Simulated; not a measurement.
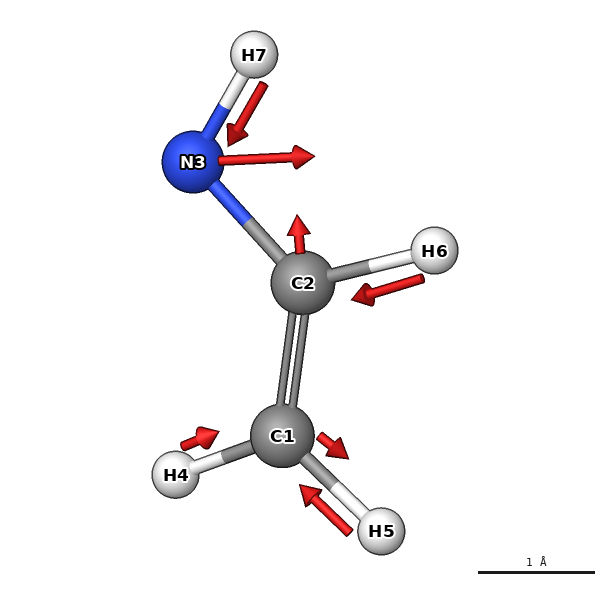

Arrows show the forces on the atoms, 0.2 Å of arrow for 1 eV/Å; forces under a tenth of the largest aren't drawn. The species has charge −1 and is a spin singlet. Level of theory: HSE06 (plane-wave form)-D4/def2-TZVPPD.

Question: On which atom is the force largest, and how large is it?

Answer: On N3: 4.49 eV/Å.

Question: Which bond do the forces act along most?

Answer: N3–H7, now 1.135 Å: the forces pull its atoms together, so a first step downhill shortens it.

List the force components in the frame of the picture (x right, y up, z towards the viewer), in eV/Å.

```json
{"atom": "C1", "Fx": "1.31", "Fy": "−1.04", "Fz": "0.29"}
{"atom": "C2", "Fx": "−0.15", "Fy": "1.74", "Fz": "0.12"}
{"atom": "N3", "Fx": "4.18", "Fy": "0.20", "Fz": "1.64"}
{"atom": "H4", "Fx": "1.58", "Fy": "0.66", "Fz": "1.11"}
{"atom": "H5", "Fx": "−2.22", "Fy": "2.14", "Fz": "−0.56"}
{"atom": "H6", "Fx": "−3.12", "Fy": "−0.95", "Fz": "−1.55"}
{"atom": "H7", "Fx": "−1.58", "Fy": "−2.75", "Fz": "−1.04"}
```

Cost: the run behind this (7 atoms in its input) needed 1.4 s on 4 threads (processor not recorded). The program was a development build.
